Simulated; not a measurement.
# An O vacancy in wurtzite MgO, 95 atoms, charge +2

Wanted: path and barrier of the jump (PBEsol and HSE06).

All numbers are computed with an electronic-structure code (PAW, plane waves).

## (1) Starting point

95 atoms (48 Mg, 47 O); a = 9.906 Å, b = 11.438 Å, c = 10.050 Å, α = 90.00°, β = 90.00°, γ = 90.00°. All atoms were shaken off their sites by about 0.02 Å along each axis. Defect site 1: (0.500, 0.583, 0.443).

The runs, in order: (2) PBEsol relaxation at the single k point (¼, ¼, ¼), on 1 × NVIDIA GB200 with 8 threads of Arm Neoverse-V2; (3) HSE06 single point at the single k point (¼, ¼, ¼), on 1 × NVIDIA GB200 with 8 threads of Arm Neoverse-V2; (4) PBEsol band at the single k point (¼, ¼, ¼), on 1 × NVIDIA GB200 with 8 threads of Arm Neoverse-V2; (5) HSE06 single point at the single k point (¼, ¼, ¼), on 1 × NVIDIA GB200 with 8 threads of Arm Neoverse-V2.

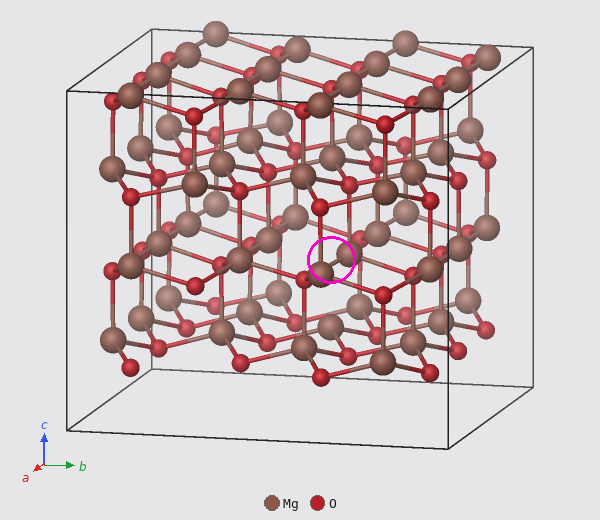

Start, viewed slightly off an axis; magnesium brown, oxygen red. Rings mark the defect. Atoms on faces are repeated.

## (2) PBEsol relaxation in the fixed cell

File in.yaml:

```yaml
crystal:
  lattice:
    - [9.905818, 0.000000, 0.000000]
    - [0.000000, 11.438253, 0.000000]
    - [0.000000, 0.000000, 10.049646]
  atoms:
    - { symbol: Mg, position: [0.165306, 0.081072, 0.242607] }
    - { symbol: Mg, position: [0.167415, 0.082267, 0.745819] }
    - { symbol: Mg, position: [0.005762, 0.333995, 0.242653] }
    - { symbol: Mg, position: [0.998568, 0.335234, 0.742740] }
    - { symbol: Mg, position: [0.505964, 0.084799, 0.245639] }
    - { symbol: Mg, position: [0.495998, 0.080770, 0.743884] }
    - { symbol: Mg, position: [0.335590, 0.330896, 0.246538] }
    - { symbol: Mg, position: [0.331863, 0.331020, 0.749801] }
    - { symbol: Mg, position: [0.165259, 0.581670, 0.244528] }
    - { symbol: Mg, position: [0.167845, 0.581540, 0.743248] }
    - { symbol: Mg, position: [0.002800, 0.829833, 0.246537] }
    - { symbol: Mg, position: [0.996101, 0.834226, 0.746104] }
    - { symbol: Mg, position: [0.836224, 0.085226, 0.241464] }
    - { symbol: Mg, position: [0.836429, 0.083280, 0.744844] }
    - { symbol: Mg, position: [0.668423, 0.332943, 0.246764] }
    - { symbol: Mg, position: [0.669275, 0.333645, 0.742933] }
    - { symbol: Mg, position: [0.503303, 0.581140, 0.246225] }
    - { symbol: Mg, position: [0.499459, 0.584678, 0.743180] }
    - { symbol: Mg, position: [0.333590, 0.832733, 0.244679] }
    - { symbol: Mg, position: [0.333760, 0.832114, 0.742405] }
    - { symbol: Mg, position: [0.833705, 0.585386, 0.245205] }
    - { symbol: Mg, position: [0.833548, 0.582561, 0.749239] }
    - { symbol: Mg, position: [0.668754, 0.834561, 0.244654] }
    - { symbol: Mg, position: [0.666342, 0.834752, 0.744518] }
    - { symbol: Mg, position: [0.999551, 0.168608, 0.493901] }
    - { symbol: Mg, position: [0.999191, 0.167689, 0.994494] }
    - { symbol: Mg, position: [0.332307, 0.169472, 0.495959] }
    - { symbol: Mg, position: [0.330010, 0.168374, 0.993028] }
    - { symbol: Mg, position: [0.165654, 0.413659, 0.498615] }
    - { symbol: Mg, position: [0.167719, 0.419317, 0.992173] }
    - { symbol: Mg, position: [0.002771, 0.667211, 0.496441] }
    - { symbol: Mg, position: [0.002112, 0.665645, 0.993623] }
    - { symbol: Mg, position: [0.664155, 0.167218, 0.498877] }
    - { symbol: Mg, position: [0.669852, 0.165953, 0.995526] }
    - { symbol: Mg, position: [0.499626, 0.417838, 0.492531] }
    - { symbol: Mg, position: [0.501197, 0.416457, 0.995526] }
    - { symbol: Mg, position: [0.333363, 0.666553, 0.494305] }
    - { symbol: Mg, position: [0.333012, 0.663772, 0.993974] }
    - { symbol: Mg, position: [0.167611, 0.915763, 0.495131] }
    - { symbol: Mg, position: [0.164548, 0.917610, 0.995117] }
    - { symbol: Mg, position: [0.834103, 0.416043, 0.494411] }
    - { symbol: Mg, position: [0.834715, 0.417150, 0.991618] }
    - { symbol: Mg, position: [0.666638, 0.666987, 0.495488] }
    - { symbol: Mg, position: [0.666811, 0.665991, 0.993744] }
    - { symbol: Mg, position: [0.501242, 0.917791, 0.494953] }
    - { symbol: Mg, position: [0.502931, 0.915229, 0.991743] }
    - { symbol: Mg, position: [0.834686, 0.915188, 0.494448] }
    - { symbol: Mg, position: [0.835594, 0.917509, 0.994683] }
    - { symbol: O, position: [0.999967, 0.167212, 0.194423] }
    - { symbol: O, position: [0.998750, 0.168267, 0.696275] }
    - { symbol: O, position: [0.334879, 0.165699, 0.189475] }
    - { symbol: O, position: [0.334272, 0.167847, 0.694416] }
    - { symbol: O, position: [0.167914, 0.413976, 0.188086] }
    - { symbol: O, position: [0.167218, 0.414771, 0.694377] }
    - { symbol: O, position: [0.003071, 0.667724, 0.193144] }
    - { symbol: O, position: [0.001244, 0.664693, 0.693198] }
    - { symbol: O, position: [0.669825, 0.167163, 0.191442] }
    - { symbol: O, position: [0.667554, 0.166208, 0.692010] }
    - { symbol: O, position: [0.501120, 0.414575, 0.190368] }
    - { symbol: O, position: [0.498844, 0.416288, 0.692136] }
    - { symbol: O, position: [0.331950, 0.665118, 0.194005] }
    - { symbol: O, position: [0.334946, 0.667263, 0.697031] }
    - { symbol: O, position: [0.171109, 0.913993, 0.194501] }
    - { symbol: O, position: [0.167816, 0.916668, 0.694324] }
    - { symbol: O, position: [0.836196, 0.419751, 0.191992] }
    - { symbol: O, position: [0.833403, 0.416134, 0.697281] }
    - { symbol: O, position: [0.667901, 0.664215, 0.193831] }
    - { symbol: O, position: [0.668773, 0.667406, 0.698486] }
    - { symbol: O, position: [0.500851, 0.914722, 0.193398] }
    - { symbol: O, position: [0.503816, 0.916174, 0.694355] }
    - { symbol: O, position: [0.838428, 0.916722, 0.190062] }
    - { symbol: O, position: [0.832702, 0.916145, 0.695123] }
    - { symbol: O, position: [0.166641, 0.083075, 0.442311] }
    - { symbol: O, position: [0.165092, 0.083407, 0.942020] }
    - { symbol: O, position: [0.996649, 0.336384, 0.443122] }
    - { symbol: O, position: [0.998173, 0.333121, 0.942375] }
    - { symbol: O, position: [0.498950, 0.086683, 0.443773] }
    - { symbol: O, position: [0.499165, 0.085057, 0.943269] }
    - { symbol: O, position: [0.333258, 0.335006, 0.441323] }
    - { symbol: O, position: [0.332693, 0.337597, 0.941261] }
    - { symbol: O, position: [0.163622, 0.583176, 0.443328] }
    - { symbol: O, position: [0.168903, 0.582709, 0.942028] }
    - { symbol: O, position: [0.999391, 0.830178, 0.443498] }
    - { symbol: O, position: [0.997689, 0.834567, 0.945540] }
    - { symbol: O, position: [0.833644, 0.082599, 0.443873] }
    - { symbol: O, position: [0.830354, 0.083754, 0.943265] }
    - { symbol: O, position: [0.668580, 0.330810, 0.444507] }
    - { symbol: O, position: [0.671416, 0.331464, 0.941036] }
    - { symbol: O, position: [0.498769, 0.583032, 0.946076] }
    - { symbol: O, position: [0.333614, 0.834324, 0.442360] }
    - { symbol: O, position: [0.335325, 0.834966, 0.944905] }
    - { symbol: O, position: [0.831549, 0.585696, 0.445283] }
    - { symbol: O, position: [0.831440, 0.582562, 0.942491] }
    - { symbol: O, position: [0.670304, 0.835254, 0.441212] }
    - { symbol: O, position: [0.664285, 0.833374, 0.943308] }
  symmetry: { detect: false }
kpoints:
  mp_grid: { grid: [1, 1, 1], shift: [0.25, 0.25, 0.25] }
hamiltonian:
  xc: pbesol
total_charge: 2
scf:
  occupations: { method: fermi_dirac, width: 0.01 }
relax:
  f_tol: 0.03
  max_steps: 80
  escape_saddle: false
  adjacent_minimum: "off"
output:
  forces: true
  eigenvalues: true
  populations: true
  charged_corrections: { epsilon: 8 }
```

Run with:

```sh
$ dft run in.yaml --threads 8 --pin off --max-ram 118750MiB --runs-dir r --events-out ev --progress --plain --backend cuda --devices 0, --max-vram 170GiB
```

Standard output:

```text
Pseudopotentials: kind: paw
Functional definition: PBEsol
  exchange = pbesol_x
  correlation = pbesol_c
Crystal: 95 atoms, lattice volume = 1138.678 Å³
Basis set: ecut = 420 eV, 22267 PW (Γ), exchange–correlation on 144×160×144 points (8 copies of the dense FFT grid, shifted against one another)
Bands: 475, of which v1, the nominal top of the filled ones, is band 380 counted from 1 (379 counted from 0)
Symmetry: 1 space group operations
k-points: 1
Non-local potential: Mg, projectors of the file, l = 0: 3, l = 1: 2, l = 2: 1
Non-local potential: O, projectors of the file, l = 0: 2, l = 1: 2, l = 2: 1
PAW form: soft (Blöchl's): semilocal exchange-correlation on the pseudo side does not see the compensation charge
PAW frozen core: Mg, regenerated for the run's functional, and the local potential with it (the file was generated under x = pbe(κ = 0.804, μ = 0.2195149727645171), c = pbe(β = 0.06672455060314922))
PAW frozen core: O, regenerated for the run's functional, and the local potential with it (the file was generated under x = pbe(κ = 0.804, μ = 0.2195149727645171), c = pbe(β = 0.06672455060314922))
PAW one-centre angular grid: Mg, 110 points (default); XC on 64 Gauss nodes
PAW one-centre angular grid: O, 110 points (default); XC on 64 Gauss nodes
Initial density: superposition of atomic densities (neutral atoms scaled as one to the charged cell's electrons: chi_scale 0, normalization atom), corrected by the library's trained network
Initial wavefunctions: pseudopotential atomic-orbital guess
Functional: x = pbesol(κ = 0.804, μ = 0.12345679012345678), c = pbesol(β = 0.046)
SCF iter   1: F=—  HF=-118279.013002 eV  |F-HF|=—  |Δ(HF+E_count)|=         —  Δρ=1.29e-2  dr2=6.16e0  ethr=1.77e-3  ⟨swp⟩=6.0  Hψ=1852  notcnv=0  defer=15
preconditioner: auto → Resta (q_TF=auto, 2.551 Å⁻¹)  ε∞=3.4  [insulator: Δε(μ)=1.664 eV  Ē_g=13.708 eV  σ=0.010 eV  W_gap=1.00  n_scr=312 (ndim 8)  ℏωp=21.3 eV  f_vac=0.030  D(μ)=0.00/eV (n_scr^D=0)  ε∞_Penn≈3.4]
SCF iter   2: F=—  HF=-118277.450784 eV  |F-HF|=—  |Δ(HF+E_count)|=    1.56e0  Δρ=5.78e-3  dr2=1.63e0  ethr=8.10e-4  ⟨swp⟩=2.0  Hψ=552  notcnv=0  defer=90
SCF iter   3: F=—  HF=-118277.450852 eV  |F-HF|=—  |Δ(HF+E_count)|=   6.84e-5  Δρ=1.54e-2  dr2=9.73e0  ethr=2.14e-4  ⟨swp⟩=3.0  Hψ=726  notcnv=0  defer=90  recentre
SCF iter   4: F=—  HF=-118277.188050 eV  |F-HF|=—  |Δ(HF+E_count)|=   2.63e-1  Δρ=4.83e-3  dr2=7.22e-1  ethr=2.14e-4  ⟨swp⟩=3.0  Hψ=554  notcnv=0  defer=90
SCF iter   5: F=—  HF=-118277.076654 eV  |F-HF|=—  |Δ(HF+E_count)|=   1.11e-1  Δρ=2.72e-3  dr2=2.35e-1  ethr=9.50e-5  ⟨swp⟩=2.0  Hψ=531  notcnv=0  defer=90
SCF iter   6: F=—  HF=-118277.044896 eV  |F-HF|=—  |Δ(HF+E_count)|=   3.18e-2  Δρ=1.12e-3  dr2=3.25e-2  ethr=3.10e-5  ⟨swp⟩=2.0  Hψ=531  notcnv=0  defer=90
SCF iter   7: F=—  HF=-118277.036350 eV  |F-HF|=—  |Δ(HF+E_count)|=   8.55e-3  Δρ=6.13e-4  dr2=7.09e-3  ethr=4.27e-6  ⟨swp⟩=2.0  Hψ=550  notcnv=0  defer=90
SCF iter   8: F=—  HF=-118277.041693 eV  |F-HF|=—  |Δ(HF+E_count)|=   5.34e-3  Δρ=1.61e-4  dr2=7.97e-4  ethr=9.33e-7  ⟨swp⟩=2.0  Hψ=570  notcnv=0  defer=90
SCF iter   9: F=—  HF=-118277.041644 eV  |F-HF|=—  |Δ(HF+E_count)|=   4.96e-5  Δρ=1.08e-4  dr2=3.74e-4  ethr=1.05e-7  ⟨swp⟩=2.0  Hψ=534  notcnv=0  defer=90
SCF iter  10: F=—  HF=-118277.041611 eV  |F-HF|=—  |Δ(HF+E_count)|=   3.32e-5  Δρ=3.73e-5  dr2=2.46e-5  ethr=4.92e-8  ⟨swp⟩=2.0  Hψ=432  notcnv=0  defer=90
SCF iter  11: F=—  HF=-118277.041610 eV  |F-HF|=—  |Δ(HF+E_count)|=   3.57e-7  Δρ=3.42e-5  dr2=4.07e-5  ethr=2.96e-9  ⟨swp⟩=13.0  Hψ=2586  notcnv=0
SCF iter  12: F=-118277.041606 eV  HF=-118277.041608 eV  |F-HF|=1.16e-6  |Δ(HF+E_count)|=   2.64e-6  Δρ=8.31e-6  dr2=1.70e-6  ethr=2.96e-9  ⟨swp⟩=3.0  Hψ=1329  notcnv=0
SCF 1 converged in 12 iterations: F = -118277.041606 eV  dr2 = 1.70e-6
relax step   1: F+E_penalty+E_count = -118277.04160638 eV  Δ(F+E_penalty+E_count) = +0.000e0 eV  max|allowed force component| = 2.601e0 eV/Å  Δτ_max = 0.0000 Å  (12 SCF iters, dr2 threshold 2.25e-5 eV, accepted)
[... 10 lines left out ...]
relax step   2: F+E_penalty+E_count = -118278.96695663 eV  Δ(F+E_penalty+E_count) = -1.925e0 eV  max|allowed force component| = 1.659e0 eV/Å  Δτ_max = 0.1962 Å  (7 SCF iters, dr2 threshold 1.00e-4 eV, accepted)
[... 1 line left out ...]
relax step   3: F+E_penalty+E_count = -118280.14123985 eV  Δ(F+E_penalty+E_count) = -1.174e0 eV  max|allowed force component| = 6.271e-1 eV/Å  Δτ_max = 0.1950 Å  (6 SCF iters, dr2 threshold 1.00e-4 eV, accepted)
[... 1 line left out ...]
relax step   4: F+E_penalty+E_count = -118280.31197631 eV  Δ(F+E_penalty+E_count) = -1.707e-1 eV  max|allowed force component| = 2.512e-1 eV/Å  Δτ_max = 0.1390 Å  (6 SCF iters, dr2 threshold 5.62e-5 eV, accepted)
[... 7 lines left out ...]
relax step   5: F+E_penalty+E_count = -118280.34775660 eV  Δ(F+E_penalty+E_count) = -3.578e-2 eV  max|allowed force component| = 1.961e-1 eV/Å  Δτ_max = 0.1054 Å  (6 SCF iters, dr2 threshold 9.02e-6 eV, accepted)
[... 6 lines left out ...]
relax step   6: F+E_penalty+E_count = -118280.35127596 eV  Δ(F+E_penalty+E_count) = -3.519e-3 eV  max|allowed force component| = 1.962e-2 eV/Å  Δτ_max = 0.0147 Å  (4 SCF iters, dr2 threshold 6.17e-6 eV, accepted)
[... 6 lines left out ...]
relax step   7: F+E_penalty+E_count = -118280.35127671 eV  Δ(F+E_penalty+E_count) = -7.472e-7 eV  max|allowed force component| = 1.919e-2 eV/Å  Δτ_max = 0.0000 Å  (4 SCF iters, accepted)
SCF converged after 4 iterations
Free energy (F): -118280.351277 eV
Harris-Foulkes:  -118280.351277 eV  (|F-HF|=1.13e-8)
Internal energy: -118280.351277 eV  (E = F + TS)
E sigma→0 (E₀):  -118280.351277 eV
Fermi energy:    6.176171 eV
--- Per-component energies (eV) ---
  E_band       = -16096.189745
  E_kinetic    = 11971.903615
  E_local      = -90877.925334  (includes V_loc(G=0)·N_el)
  E_nonlocal   = 6862.094999
  E_hartree    = 32546.112663
  E_xc         = -4859.222999
  E_vxc        = -6258.058249  (∫ρ·V_xc dr)
  E_paw        = -20626.582270  (= ΣΔE_a)
  E_vpaw       = -2886.550613  (= ΣTr[D̂ρ^β])
  E_aug_tail   = 0.115711  (compensation charges beyond the density's cutoff)
  E_ewald      = -53301.331582
  E_core_change = 4.483921  (= ΣΔE_core)
  E_smearing   = -0.000000  (= −TS)
  E_closure    = 0.000000  (closes the sum)
  E_deformation_potential = 28.731686  (in the stress; not in F)
  Σ components = -118280.351277   (vs F -118280.351277, Δ=0.00e0)
--- Forces (eV/Å), atoms counted from 1 ---
  atom   1  Mg    -0.00130586     0.00085284     0.00094427
  atom   2  Mg    -0.00060853     0.00077875    -0.00035741
[... 14 atoms left out ...]
  atom  17  Mg     0.00047224     0.00142532    -0.00149145
  atom  18  Mg     0.00107092    -0.00038769    -0.01919097
[... 10 atoms left out ...]
  atom  29  Mg    -0.00527920    -0.00394552     0.00033443
[... 5 atoms left out ...]
  atom  35  Mg    -0.00000949    -0.00095265     0.00214840
  atom  36  Mg     0.00001367     0.00639470     0.00076738
  atom  37  Mg    -0.00012789    -0.00061001     0.00365528
  atom  38  Mg     0.00726529    -0.00312925     0.00174388
[... 2 atoms left out ...]
  atom  41  Mg     0.00469925    -0.00420045     0.00041055
[... 1 atom left out ...]
  atom  43  Mg     0.00137290    -0.00089304     0.00163904
  atom  44  Mg    -0.00693422    -0.00314916     0.00126833
[... 15 atoms left out ...]
  atom  60  O      0.00002603    -0.00169587     0.00513829
  atom  61  O     -0.00503036     0.00236427    -0.00053587
  atom  62  O     -0.00312096     0.00158660     0.00593001
[... 4 atoms left out ...]
  atom  67  O      0.00422173     0.00145527     0.00016056
[... 21 atoms left out ...]
  atom  89  O     -0.00063532     0.00089485     0.00982915
[... 6 atoms left out ...]
  max |Σ_I F_I| component: 1.45e-4 eV/Å
--- Charged-cell corrections in eV (Makov–Payne, q = +2.000 e, ε = 8.000) ---
  F (periodic)     = -118280.351277  (uncorrected; the corrections below are reported, never added to it)
  E_corr1          = +0.971801  (monopole, q²α_M/2εL)
  F Makov-Payne    = -118279.379475  (F + E_corr1; no measured alignment; for a localised charge, not one spread in a band: unchecked)
--- Band table (eV) ---
  k-point 0: bands = [... 368 lower levels ..., "4.4573", "4.4818", "4.4949", "4.5017", "4.5128", "4.5301", "4.5435", "4.5528", "4.5900", "4.6567", "4.7031", "4.7947", "7.5576", "9.0752", "9.7343", "9.8723", "10.3568", "10.5019", "10.6691", "10.7613", "11.1009", "11.2218", "11.3105", "11.3713", ... 83 higher levels ...]
--- Relaxed structure (7 steps of the walk, 7 accepted, 0 SCFs on fresh bases) ---
  F+E_penalty+E_count = -118280.35127671 eV   max|allowed force component| = 1.919e-2 eV/Å
  atoms:
    - { symbol: Mg, position: [0.16584171123646668, 0.08358470037732083, 0.24237685000425016] }
    - { symbol: Mg, position: [0.16684103506358752, 0.08293381790497102, 0.7441220271826366] }
[... 14 atoms left out ...]
    - { symbol: Mg, position: [0.5005662558744857, 0.5830416485405244, 0.1828631324252187] }
    - { symbol: Mg, position: [0.5005413709497452, 0.5829840237851468, 0.7594591725534774] }
[... 16 atoms left out ...]
    - { symbol: Mg, position: [0.500535624252244, 0.38271931554062394, 0.5077063443101383] }
[... 1 atom left out ...]
    - { symbol: Mg, position: [0.30394146687924295, 0.6831661036308097, 0.5071806808824032] }
[... 5 atoms left out ...]
    - { symbol: Mg, position: [0.6971751204276407, 0.6831902914587977, 0.507325003802631] }
[... 16 atoms left out ...]
    - { symbol: O, position: [0.5005534822907106, 0.41923849800840446, 0.6957130906116941] }
    - { symbol: O, position: [0.333172425695609, 0.6676745049334593, 0.19531819898424196] }
    - { symbol: O, position: [0.3369998877284064, 0.6655842905839817, 0.695819976802449] }
[... 4 atoms left out ...]
    - { symbol: O, position: [0.6679578460452633, 0.6676826665187526, 0.19525047185012498] }
[... 28 atoms left out; the next input holds them all, rounded ...]
--- Löwdin populations: 95 sites ---
  site symbol       q [e]
     0     Mg      8.4687
     1     Mg      8.4708
[... 14 atoms left out ...]
    16     Mg      8.4700
    17     Mg      8.4695
[... 16 atoms left out ...]
    34     Mg      8.4701
[... 1 atom left out ...]
    36     Mg      8.4710
[... 5 atoms left out ...]
    42     Mg      8.4709
[... 16 atoms left out ...]
    59      O      7.3643
    60      O      7.3753
    61      O      7.3643
[... 4 atoms left out ...]
    66      O      7.3754
[... 28 atoms left out ...]
  spilling = 0.008806 (of n_electrons = 760.000000)
```

Wall time 5.7 s (1 × NVIDIA GB200 with 8 threads of Arm Neoverse-V2, shared host); peak host memory 1.9 GiB.

Step by step:

```csv
accepted step,energy change (eV),largest force component (eV/Å),SCF cycles
1,0.000,2.601,12
2,-1.925,1.659,7
3,-3.100,0.627,6
4,-3.270,0.251,6
5,-3.306,0.196,6
6,-3.310,0.020,4
7,-3.310,0.019,4
```

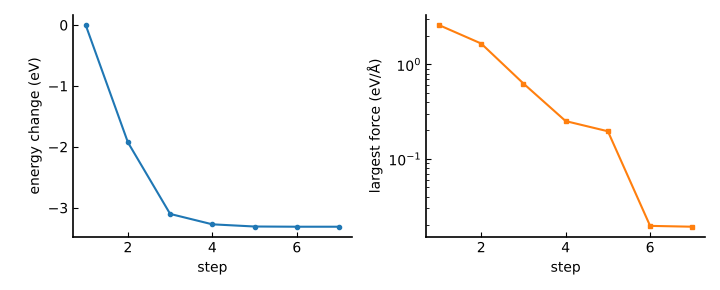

Energy and largest force component along the relaxation.

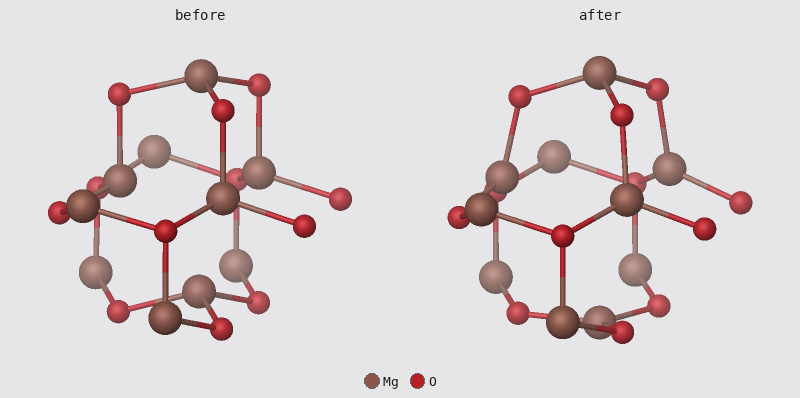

The atoms within about 4 Å of the defect, before and after.

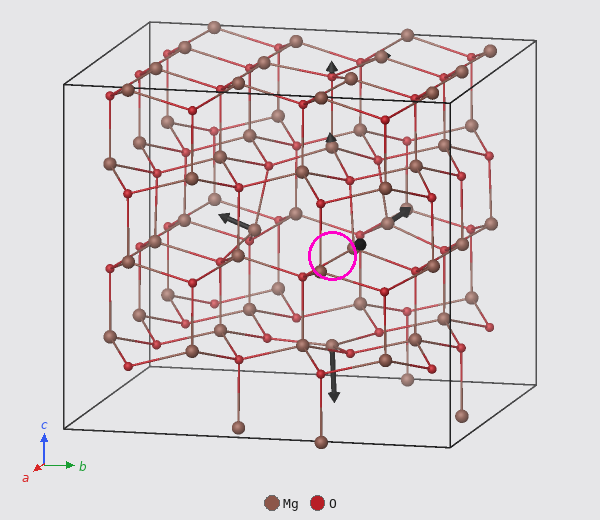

The relaxed cell; black arrows show the larger shifts of the atoms, drawn 3 times longer.

Neighbours of the vacant site, before and after:

```csv
atom,before (Å),after (Å),own shift (Å)
Mg37,1.974,2.343,0.371
Mg43,1.979,2.353,0.374
Mg35,1.957,2.385,0.430
Mg17,1.980,2.616,0.638
O61,3.149,3.141,0.034
O59,3.191,3.146,0.051
O67,3.147,3.148,0.042
O62,3.179,3.153,0.031
```

Spacing of the frontier levels at the single k point (¼, ¼, ¼): 2.76 eV (4.795 to 7.558 eV).

[end of part 1 of 2]
